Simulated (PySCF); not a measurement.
```csv
atom,x (Å),y (Å),z (Å)
C,-1.9070,-0.7109,-0.7001
C,-0.8706,-0.3105,0.1694
C,-1.2239,1.1438,0.7108
C,0.5588,-0.5190,-0.3204
C,0.9986,0.5231,-1.3455
Si,1.8090,-0.6587,1.1414
H,-1.1111,-0.8987,1.0980
H,-1.7323,-0.9689,-1.7569
H,-2.9420,-0.7957,-0.3373
H,-0.4512,1.3695,1.4588
H,-2.2127,1.1831,1.1857
H,-1.1711,1.8685,-0.1099
H,0.5939,-1.5201,-0.7886
H,1.1136,1.5263,-0.9076
H,1.9662,0.2484,-1.7889
H,0.2770,0.6042,-2.1800
H,3.0919,-1.1447,0.5694
H,1.2442,-1.6233,2.1307
H,1.9687,0.6838,1.7710
```

Geometry: PBE0-D3(BJ)/def2-SVP.

Theory: PBE0/pcSseg-1, SCF density, in a cyclohexane solvent model, non-relativistic in PySCF.

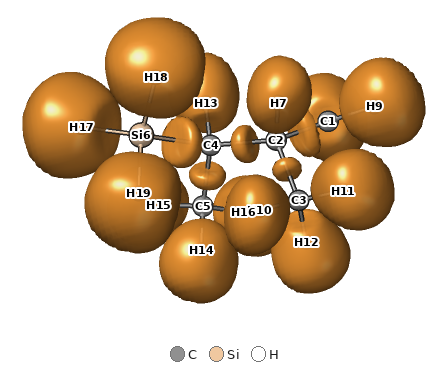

C5H13Si (charge +1). Isosurface of the ELF at 0.85 (orange), seen from one side. Only the valence region is drawn (cores and ρ < 0.01 e/Å³ removed).

### Identify the bonds, lone pairs and shells in this picture.

The surface consists of four regions between bonded C–C atoms (shared pairs), one region between bonded C–Si atoms (shared pairs) and 13 regions around hydrogen nuclei.

Values along some short contacts:
C–C (1.41 Å): the ELF peaks at about 0.95 between the atoms: localised, covalent bonding. C–Si (1.93 Å): the ELF peaks at about 0.95 between the atoms: a covalent bond.

Time and hardware: the PBE0/pcSseg-1 NMR shielding run behind this (19 atoms in its input) took 30 s of wall time on one thread of Arm Neoverse V1, with a peak memory of 1 GiB. The host was shared with other jobs, which can slow a run.
